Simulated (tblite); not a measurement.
# Geometry relaxation of C7H6ClO2 (charge −1) (part 1 of 4)

The run: geometry relaxation of C7H6ClO2, charge −1. Method and program: GFN2-xTB geometry optimisation, gas phase (tblite 0.8.0).

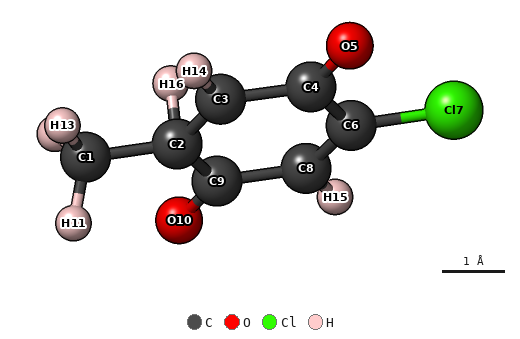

*The starting structure (ball-and-stick view, seen at a tilt; atoms are numbered from 1 in the order of the input).*

Bond lengths as drawn: C–C 1.32 to 1.52 Å, C–Cl 1.70 Å, C–H 1.09 to 1.15 Å and C–O 1.20 Å.

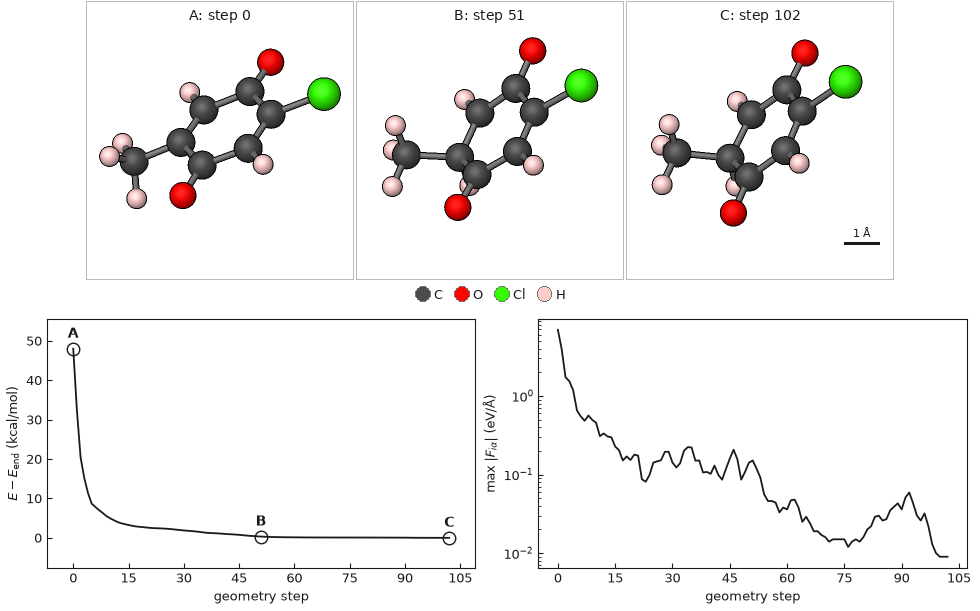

*Frames of the relaxation (ball-and-stick view, seen at a tilt) above the curves, on which the letters mark them (steps are counted from 0).*

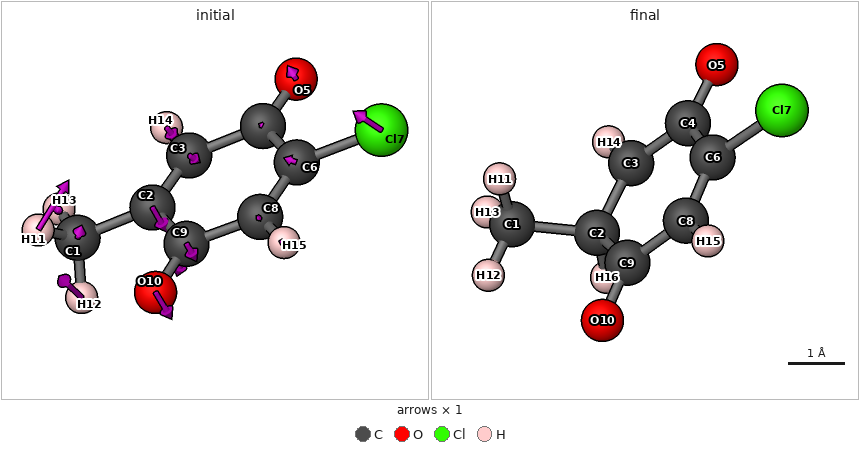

*Before (left) and after (right) the relaxation, at one scale (ball-and-stick view, seen at a tilt). The pink arrows give the displacements, at true length.*

Over 102 geometry steps the energy falls by 48.0 kcal/mol. Largest force component: 6.9 eV/Å at the start, 0.009 eV/Å at the end. H11 moves most after the best rigid fit: 1.08 Å. By element the largest moves are H 1.08 Å, Cl 0.75 Å, O 0.68 Å, C 0.63 Å. Among the contacts that change: C2–C3 1.324 → 1.486 Å, C3–C4 1.492 → 1.386 Å, C4–O5 1.202 → 1.254 Å, C2–H16 1.147 → 1.103 Å. Among the angles that change: C3–C2–H16 84.1° → 108.6°, C9–C2–H16 89.0° → 105.1°, C1–C2–C3 124.1° → 110.9°. (Atoms are counted from 1 in the order of the input.)

The input and output of the run follow.

Input
```
{"job": {"kind": "relax", "xc": "GFN2-xTB", "basis": "xTB"}, "charge": -1, "multiplicity": 1}
C      2.286300     0.047800    -0.288800
C      0.784400     0.098800    -0.113700
C      0.107100     1.200700     0.170300
C     -1.375400     1.235800     0.337100
O     -1.981400     2.239200     0.602900
C     -2.085400    -0.102500     0.235200
Cl    -3.772600    -0.072400     0.451400
C     -1.382900    -1.221100    -0.007800
C      0.080200    -1.222200    -0.197300
O      0.666800    -2.247100    -0.420600
H      2.511400    -0.360900    -1.281200
H      2.727100    -0.630000     0.449200
H      2.701000     1.055500    -0.168100
H      0.578700     2.183900     0.243600
H     -1.894000    -2.183700    -0.096200
H      0.833400    -0.022700     1.025900
```

The first line tells a small driver script what to run in tblite; the rest is the geometry in Å.

Launch command:
```bash
OMP_NUM_THREADS=1 python <driver script> task.json out
```

What the program printed
```
step      E/eV     max force
  0    -839.47900    9.723
  1    -840.16026    5.076
  2    -840.67598    2.232
  3    -840.90272    1.691
  4    -841.06690    1.300
  5    -841.18391    1.039
  6    -841.22035    0.632
  7    -841.25525    0.570
  8    -841.28680    0.713
  9    -841.32082    0.567
 10    -841.34529    0.459
 11    -841.36596    0.399
 12    -841.38585    0.404
 13    -841.40003    0.307
 14    -841.40965    0.299
 15    -841.41886    0.277
 16    -841.42798    0.342
 17    -841.43478    0.215
 18    -841.43934    0.175
 19    -841.44306    0.164
 20    -841.44732    0.265
 21    -841.45124    0.228
 22    -841.45379    0.109
 23    -841.45544    0.100
 24    -841.45710    0.133
 25    -841.45928    0.171
 26    -841.46234    0.156
 27    -841.46621    0.203
 28    -841.47056    0.234
 29    -841.47496    0.204
 30    -841.47904    0.158
 31    -841.48249    0.144
 32    -841.48572    0.171
 33    -841.48918    0.227
 34    -841.49376    0.235
 35    -841.49922    0.222
 36    -841.50421    0.171
 37    -841.50701    0.170
 38    -841.50927    0.125
 39    -841.51089    0.112
 40    -841.51362    0.135
 41    -841.51689    0.143
 42    -841.51955    0.125
 43    -841.52185    0.127
 44    -841.52432    0.136
 45    -841.52728    0.169
 46    -841.53139    0.229
 47    -841.53490    0.185
 48    -841.53924    0.113
 49    -841.54092    0.127
 50    -841.54423    0.146
 51    -841.54635    0.164
 52    -841.54839    0.155
 53    -841.54991    0.094
 54    -841.55116    0.066
 55    -841.55221    0.061
 56    -841.55283    0.062
 57    -841.55351    0.055
 58    -841.55398    0.048
 59    -841.55438    0.051
 60    -841.55473    0.046
 61    -841.55513    0.061
 62    -841.55553    0.055
 63    -841.55585    0.039
 64    -841.55607    0.036
 65    -841.55625    0.036
 66    -841.55640    0.026
 67    -841.55651    0.022
 68    -841.55660    0.025
 69    -841.55668    0.022
 70    -841.55676    0.019
 71    -841.55682    0.018
 72    -841.55687    0.020
 73    -841.55691    0.019
 74    -841.55697    0.021
 75    -841.55702    0.018
 76    -841.55707    0.015
 77    -841.55712    0.015
 78    -841.55716    0.016
 79    -841.55720    0.018
 80    -841.55727    0.021
 81    -841.55737    0.024
 82    -841.55748    0.027
 83    -841.55759    0.030
 84    -841.55768    0.032
 85    -841.55776    0.029
 86    -841.55787    0.034
 87    -841.55803    0.043
 88    -841.55824    0.046
 89    -841.55846    0.044
 90    -841.55867    0.037
 91    -841.55892    0.056
 92    -841.55928    0.070
 93    -841.55965    0.058
 94    -841.55992    0.034
 95    -841.56004    0.027
 96    -841.56010    0.033
 97    -841.56018    0.023
 98    -841.56026    0.014
 99    -841.56030    0.012
100    -841.56032    0.010
101    -841.56034    0.010
102    -841.56036    0.010
```

Trajectory as extended XYZ (Å, eV, eV/Å), 50 of the 103 frames kept, from step=0 to step=102
```
16
Properties=species:S:1:pos:R:3:forces:R:3 step=0 energy=-839.47900
C     2.2863    0.0478   -0.2888    0.5640   0.0350  -1.1380
C     0.7844    0.0988   -0.1137    2.8990  -6.0290   2.3530
C     0.1071    1.2007    0.1703   -6.9230   6.8250  -0.1460
C    -1.3754    1.2358    0.3371    3.0730  -3.4550  -0.7800
O    -1.9814    2.2392    0.6029   -1.8020   3.2040   0.7560
C    -2.0854   -0.1025    0.2352    2.0000   1.9890  -0.0150
Cl   -3.7726   -0.0724    0.4514   -0.4820  -0.0820   0.0190
C    -1.3829   -1.2211   -0.0078    0.9690  -0.5460  -0.0960
C     0.0802   -1.2222   -0.1973   -2.7320   1.9980  -0.3400
O     0.6668   -2.2471   -0.4206    1.9270  -2.8610  -0.5640
H     2.5114   -0.3609   -1.2812    0.2170   0.2460   0.1410
H     2.7271   -0.6300    0.4492    0.0420   0.1470  -0.2750
H     2.7010    1.0555   -0.1681    0.0590  -0.2930  -0.1400
H     0.5787    2.1839    0.2436   -0.1340  -0.2310  -0.0550
H    -1.8940   -2.1837   -0.0962    0.3210   0.2120  -0.0010
H     0.8334   -0.0227    1.0259    0.0010  -1.1590   0.2800
16
Properties=species:S:1:pos:R:3:forces:R:3 step=2 energy=-840.67598
C     2.3023    0.0438   -0.3104   -0.0650  -0.1150   0.0230
C     0.8124    0.0268   -0.0464   -0.9870   1.0200   1.7230
C     0.0123    1.2860    0.1497    0.2700  -1.1430  -1.4350
C    -1.3585    1.2182    0.3366   -0.5700   1.4300   0.3650
O    -2.0023    2.2711    0.6098   -0.4390  -0.0250   0.0030
C    -2.0439   -0.0765    0.2325    0.4270   0.2490  -0.0650
Cl   -3.7747   -0.0733    0.4510    0.4630  -0.0180  -0.0570
C    -1.3757   -1.2234   -0.0080    0.1620  -0.0760  -0.1070
C     0.0542   -1.2299   -0.2182    0.1980  -0.6970  -0.5820
O     0.6841   -2.2765   -0.4266   -0.0440  -0.5050  -0.2000
H     2.5183   -0.3562   -1.2827    0.2430   0.0290  -0.4670
H     2.7309   -0.6258    0.4407    0.3590   0.0900  -0.3300
H     2.7014    1.0493   -0.1719    0.0140  -0.1450  -0.1760
H     0.5769    2.1890    0.2439   -0.1840   0.3750   0.0370
H    -1.8861   -2.1786   -0.0961    0.1030   0.1460   0.0050
H     0.8331   -0.0453    1.0379    0.0490  -0.6150   1.2620
16
Properties=species:S:1:pos:R:3:forces:R:3 step=4 energy=-841.06690
C     2.2954    0.0387   -0.3142   -0.5470   0.0750   0.1320
C     0.7833    0.0427    0.0445    0.5630  -0.9840  -0.0540
C     0.0006    1.2724    0.0754   -0.4740   0.8970  -0.3220
C    -1.3760    1.2698    0.3488    0.4960  -0.1930  -0.3440
O    -2.0357    2.2899    0.6148   -0.4920   0.5070   0.1460
C    -2.0125   -0.0603    0.2279   -0.0250   0.3020  -0.0140
Cl   -3.7496   -0.0748    0.4480    0.4110  -0.0620  -0.0210
C    -1.3665   -1.2218   -0.0137    0.3730  -0.0750  -0.2150
C     0.0621   -1.2673   -0.2477   -0.2690   0.9730   0.5260
O     0.6835   -2.3023   -0.4388    0.3510  -0.7670  -0.4110
H     2.5288   -0.3519   -1.3036   -0.2480   0.1770   0.0260
H     2.7512   -0.6213    0.4219    0.3010  -0.0260  -0.2190
H     2.7026    1.0408   -0.1823    0.0070  -0.0640  -0.1590
H     0.5622    2.2006    0.2433   -0.3720  -0.3110  -0.2240
H    -1.8810   -2.1712   -0.0963   -0.1180   0.0950  -0.0270
H     0.8364   -0.0851    1.1140    0.0430  -0.5450   1.1800
16
Properties=species:S:1:pos:R:3:forces:R:3 step=6 energy=-841.22035
C     2.2748    0.0364   -0.3110   -0.0360   0.0210   0.1480
C     0.7834    0.0232    0.1008    0.2020  -0.1950   0.0640
C    -0.0151    1.2863    0.0234    0.1270  -0.1190   0.3630
C    -1.3769    1.2998    0.3419   -0.1220   0.0700  -0.2370
O    -2.0690    2.3118    0.6207    0.2210  -0.3050  -0.1430
C    -1.9930   -0.0447    0.2228    0.0220  -0.0340  -0.0960
Cl   -3.7165   -0.0784    0.4457    0.1910  -0.0560   0.0190
C    -1.3527   -1.2170   -0.0252    0.0550   0.1520  -0.0890
C     0.0729   -1.2765   -0.2445   -0.0150   0.3150   0.5480
O     0.6829   -2.3244   -0.4599    0.0040   0.0060  -0.2600
H     2.5199   -0.3401   -1.3115   -0.5250   0.1780   0.1880
H     2.7764   -0.6195    0.4000    0.2200  -0.0480  -0.1580
H     2.7017    1.0333   -0.1953   -0.1180   0.0000  -0.0780
H     0.5403    2.1983    0.2317   -0.0720  -0.0700  -0.2790
H    -1.8828   -2.1615   -0.0979   -0.0860   0.1760  -0.0510
H     0.8384   -0.1280    1.2003   -0.0670  -0.0900   0.0610
16
Properties=species:S:1:pos:R:3:forces:R:3 step=8 energy=-841.28680
C     2.2656    0.0369   -0.2976    0.2090  -0.0070   0.0810
C     0.7960    0.0078    0.1244   -0.2060   0.3860   0.5630
C    -0.0120    1.2776    0.0345    0.2840  -0.4260   0.2060
C    -1.3739    1.3010    0.3186   -0.3020   0.1390   0.1150
O    -2.0711    2.3082    0.6140    0.3050  -0.2880  -0.2890
C    -1.9870   -0.0389    0.2143    0.1280  -0.0950  -0.1230
Cl   -3.6930   -0.0841    0.4464   -0.1090  -0.0310   0.0190
C    -1.3438   -1.2072   -0.0348   -0.0880   0.0490   0.1460
C     0.0830   -1.2706   -0.2078   -0.1030  -0.2620  -0.2150
O     0.6758   -2.3185   -0.4831    0.0250   0.1010  -0.0270
H     2.4764   -0.3236   -1.3017   -0.4210   0.0220  -0.1060
H     2.8017   -0.6228    0.3813    0.1900  -0.0520  -0.0500
H     2.6924    1.0321   -0.2048   -0.0960   0.1260   0.0410
H     0.5294    2.1936    0.2071    0.1480   0.1340  -0.1580
H    -1.8893   -2.1445   -0.1026    0.0200   0.1520  -0.0830
H     0.8346   -0.1481    1.2337    0.0170   0.0500  -0.1200
16
Properties=species:S:1:pos:R:3:forces:R:3 step=10 energy=-841.34529
C     2.2633    0.0379   -0.2768    0.0130   0.0120  -0.0300
C     0.8032    0.0022    0.1824   -0.0680   0.0200   0.1030
C    -0.0004    1.2555    0.0603    0.0810   0.0980   0.1030
C    -1.3730    1.2982    0.2965    0.1650  -0.0870   0.2340
O    -2.0637    2.3006    0.5895    0.0260   0.2080  -0.2770
C    -1.9756   -0.0321    0.1985   -0.0530  -0.1570   0.0190
Cl   -3.6743   -0.0930    0.4481   -0.2720  -0.0010  -0.0200
C    -1.3346   -1.1993   -0.0370   -0.0620  -0.0310   0.2040
C     0.0879   -1.2749   -0.1820   -0.0510  -0.0060  -0.4560
O     0.6716   -2.3085   -0.5114    0.1800  -0.0870   0.0760
H     2.3981   -0.3034   -1.2985   -0.2730  -0.0490  -0.1330
H     2.8442   -0.6297    0.3560    0.0940   0.0140  -0.0170
H     2.6764    1.0396   -0.2125   -0.0200   0.1260   0.1340
H     0.5251    2.1933    0.1680    0.1770   0.0180  -0.0470
H    -1.8965   -2.1166   -0.1142   -0.0480  -0.1350  -0.1160
H     0.8330   -0.1707    1.2751    0.1100   0.0570   0.2240
16
Properties=species:S:1:pos:R:3:forces:R:3 step=12 energy=-841.38585
C     2.2631    0.0399   -0.2652   -0.1750   0.0440  -0.0890
C     0.8061   -0.0019    0.2266    0.1750  -0.2810  -0.2310
C     0.0137    1.2466    0.0892   -0.0960   0.2700   0.0340
C    -1.3641    1.2923    0.2979    0.2220  -0.0870   0.1020
O    -2.0520    2.3046    0.5505   -0.1020   0.3330  -0.1980
C    -1.9749   -0.0339    0.1917   -0.0720  -0.0980   0.2400
Cl   -3.6806   -0.0990    0.4475   -0.1030   0.0330  -0.0780
C    -1.3318   -1.2023   -0.0264   -0.0220  -0.0280  -0.0190
C     0.0894   -1.2778   -0.1921    0.0150   0.2330   0.0440
O     0.6797   -2.3039   -0.5253    0.1530  -0.1000  -0.0040
H     2.3232   -0.2920   -1.3026   -0.0710   0.0230   0.0730
H     2.8789   -0.6328    0.3366   -0.0580   0.1180  -0.1240
H     2.6631    1.0525   -0.2080   -0.0150  -0.0710   0.0900
H     0.5360    2.1941    0.1375    0.1220  -0.0850   0.0440
H    -1.9045   -2.1065   -0.1307   -0.0650  -0.2690  -0.1010
H     0.8393   -0.1810    1.3148    0.0930  -0.0350   0.2160
16
Properties=species:S:1:pos:R:3:forces:R:3 step=15 energy=-841.41886
C     2.2511    0.0450   -0.2657   -0.0180  -0.0050  -0.0240
C     0.8133   -0.0146    0.2477   -0.1470   0.1420   0.1590
C     0.0234    1.2494    0.1166    0.0260  -0.1630   0.0630
C    -1.3525    1.2925    0.3128   -0.1430   0.1330  -0.0490
O    -2.0431    2.3257    0.4955    0.0400  -0.0970  -0.1370
C    -1.9786   -0.0431    0.2166    0.1130  -0.0040   0.2000
Cl   -3.6959   -0.0985    0.4376    0.1020   0.0490  -0.0730
C    -1.3357   -1.2126   -0.0223   -0.0430   0.0160  -0.0770
C     0.0929   -1.2742   -0.1956   -0.0350  -0.1550   0.2270
O     0.6943   -2.2980   -0.5317   -0.0740   0.1340   0.0040
H     2.2657   -0.2819   -1.3024    0.0880   0.0640  -0.0490
H     2.8949   -0.6229    0.3094   -0.0750   0.0130  -0.0970
H     2.6510    1.0555   -0.1950   -0.0330  -0.0170  -0.0190
H     0.5608    2.1886    0.1231    0.0390  -0.0730   0.0730
H    -1.9109   -2.1230   -0.1534    0.1110   0.0170  -0.0480
H     0.8542   -0.1887    1.3487    0.0490  -0.0530  -0.1520
16
Properties=species:S:1:pos:R:3:forces:R:3 step=17 energy=-841.43478
C     2.2378    0.0485   -0.2667    0.0350  -0.0110  -0.0260
C     0.8117   -0.0201    0.2716   -0.1280   0.1280   0.1160
C     0.0268    1.2443    0.1376    0.0280  -0.1060   0.0870
C    -1.3498    1.2982    0.3135   -0.0770   0.0160  -0.0180
O    -2.0404    2.3374    0.4522    0.0000  -0.1510  -0.1040
C    -1.9718   -0.0472    0.2473    0.0560   0.0220  -0.0200
Cl   -3.6931   -0.0948    0.4255    0.0720   0.0480  -0.0270
C    -1.3386   -1.2162   -0.0274    0.0000   0.0390   0.1320
C     0.0925   -1.2776   -0.1733   -0.0630  -0.1010  -0.0270
O     0.6984   -2.2876   -0.5388   -0.0630   0.0310   0.0700
H     2.2342   -0.2681   -1.3046    0.0770   0.0640  -0.1230
H     2.9012   -0.6161    0.2823   -0.0420  -0.1110  -0.0010
H     2.6402    1.0548   -0.1902   -0.0400   0.0900  -0.0400
H     0.5760    2.1769    0.1179   -0.0130  -0.0670   0.0710
H    -1.9075   -2.1312   -0.1717    0.1030   0.1290  -0.0400
H     0.8672   -0.2022    1.3668    0.0530  -0.0200  -0.0500
16
Properties=species:S:1:pos:R:3:forces:R:3 step=19 energy=-841.44306
C     2.2317    0.0503   -0.2689   -0.0050   0.0180  -0.0350
C     0.8071   -0.0199    0.2866    0.1000  -0.1050  -0.0770
C     0.0281    1.2383    0.1553   -0.0290   0.0610   0.0550
C    -1.3496    1.2984    0.3116    0.0530  -0.0780   0.0110
O    -2.0410    2.3368    0.4236   -0.1000  -0.0070  -0.0710
C    -1.9663   -0.0475    0.2619   -0.0540   0.0350  -0.0890
Cl   -3.6875   -0.0898    0.4176   -0.0030   0.0410  -0.0060
C    -1.3389   -1.2158   -0.0218    0.0600   0.0000   0.1530
C     0.0885   -1.2807   -0.1610    0.0280   0.1000  -0.0570
O     0.6974   -2.2820   -0.5386   -0.0150  -0.1030   0.0620
H     2.2223   -0.2563   -1.3119    0.0400   0.0710  -0.0490
H     2.9010   -0.6194    0.2679   -0.0590  -0.0800  -0.0060
H     2.6318    1.0592   -0.1903   -0.0390   0.0310  -0.0250
H     0.5830    2.1662    0.1197   -0.0230  -0.0150   0.0700
H    -1.9005   -2.1282   -0.1838   -0.0070   0.0560  -0.0260
H     0.8774   -0.2106    1.3740    0.0550  -0.0250   0.0920
16
Properties=species:S:1:pos:R:3:forces:R:3 step=21 energy=-841.45124
C     2.2270    0.0533   -0.2752    0.0010   0.0140  -0.0290
C     0.8075   -0.0231    0.2962    0.1740  -0.1210  -0.0840
C     0.0292    1.2336    0.1782   -0.0130   0.0800   0.0170
C    -1.3490    1.2955    0.3122    0.0360  -0.0090  -0.0180
O    -2.0477    2.3325    0.3875   -0.0750   0.0410  -0.0220
C    -1.9644   -0.0467    0.2711   -0.0710  -0.0010  -0.0700
Cl   -3.6835   -0.0803    0.4084   -0.0770   0.0210  -0.0010
C    -1.3362   -1.2153   -0.0034    0.0480  -0.0260   0.0070
C     0.0870   -1.2802   -0.1541    0.0980   0.0730   0.0440
O     0.6940   -2.2827   -0.5311   -0.0060  -0.1150   0.0240
H     2.2172   -0.2389   -1.3245   -0.0110   0.0630   0.0280
H     2.8933   -0.6289    0.2532   -0.0410   0.0150  -0.0560
H     2.6205    1.0661   -0.1917   -0.0010  -0.0520   0.0120
H     0.5896    2.1550    0.1301   -0.0200   0.0690   0.0690
H    -1.8927   -2.1214   -0.1980   -0.0860  -0.0220   0.0300
H     0.8930   -0.2195    1.3829    0.0450  -0.0310   0.0490
16
Properties=species:S:1:pos:R:3:forces:R:3 step=23 energy=-841.45544
C     2.2260    0.0552   -0.2801    0.0210   0.0010  -0.0120
C     0.8141   -0.0275    0.2992   -0.0080   0.0420   0.0290
C     0.0305    1.2328    0.1906    0.0240  -0.0040   0.0060
C    -1.3489    1.2949    0.3114   -0.0240   0.0240  -0.0490
O    -2.0543    2.3304    0.3679    0.0200  -0.0040   0.0010
C    -1.9663   -0.0467    0.2709    0.0020  -0.0160  -0.0360
Cl   -3.6856   -0.0742    0.4036   -0.0550   0.0000  -0.0140
C    -1.3330   -1.2157    0.0068   -0.0180  -0.0020  -0.0770
C     0.0912   -1.2795   -0.1494    0.0160  -0.0810   0.0540
O     0.6909   -2.2885   -0.5250   -0.0080  -0.0260   0.0310
H     2.2148   -0.2265   -1.3309   -0.0300   0.0360  -0.0090
H     2.8875   -0.6338    0.2428    0.0310   0.0190  -0.0600
H     2.6152    1.0677   -0.1918    0.0500  -0.0230   0.0370
H     0.5916    2.1537    0.1402   -0.0210   0.0660   0.0720
H    -1.8927   -2.1178   -0.2029   -0.0450  -0.0160   0.0710
H     0.9038   -0.2256    1.3886    0.0470  -0.0150  -0.0430
```

Timing: the GFN2-xTB geometry optimisation behind this (16 atoms in its input) took 1.4 s of wall time on one thread of Arm Neoverse V2. The host was shared with other jobs, which can slow a run.
